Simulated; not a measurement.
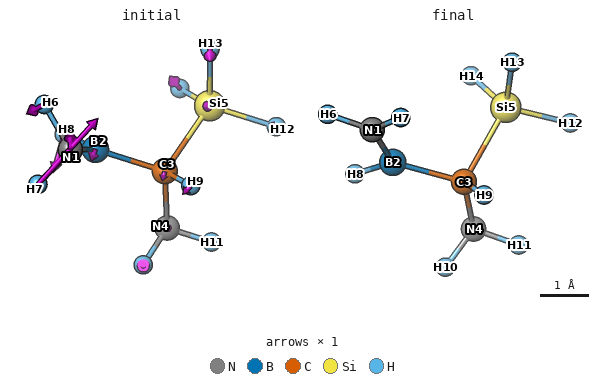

The structure of CH9BN2Si before (left) and after (right) a relaxation, at one scale. The purple arrows give the displacements, at their true length.

Style: ball-and-stick. Shown at a tilt.

The run was meant to prepare an end point of a later path (inversion) calculation, from a guessed geometry; whether the relaxed structure still is that end point isn't judged here.

Computed with RKS B3LYP-D4/6-31G* in the program. (no spin polarisation; force threshold 0.015 eV/Å; at most 40 steps)

Q: Describe what moved and what it gained.

A: The atom that moves furthest after the best rigid fit is H7 (1.95 Å). Largest moves by element: H 1.95 Å, N 0.55 Å, B 0.31 Å, Si 0.29 Å, C 0.23 Å. Among the contacts that change: N1–H6 1.115 → 1.010 Å, N1–B2 1.484 → 1.400 Å, N4–H10 1.092 → 1.018 Å, C3–N4 1.541 → 1.478 Å. Among the angles between lasting bonds that change: B2–N1–H6 106.2° → 122.7°, B2–N1–H7 110.4° → 123.9°, C3–N4–H10 103.0° → 110.7°. Among other motions, groups turn about B2–C3 by about 40°. Over 18 accepted moves (19 points after the start) the energy falls by 1.745 eV. Largest force component: 2.8 eV/Å at the start, 0.0072 eV/Å at the end. The line search rejected the trial step at point 12 of the run, counted from 0.

Timing: the B3LYP-D4/6-31G* relaxation behind this (14 atoms in its input) took 24 s of wall time on 2 threads of AMD EPYC 9R45 (Zen 5), with a peak memory of 0.23 GiB. Command: `dft run input.yaml --threads 2 --pin off --max-ram 3072MiB --backend cpu --events-out ev --progress --plain --runs-dir out`. The host was shared, and the program was a development build.
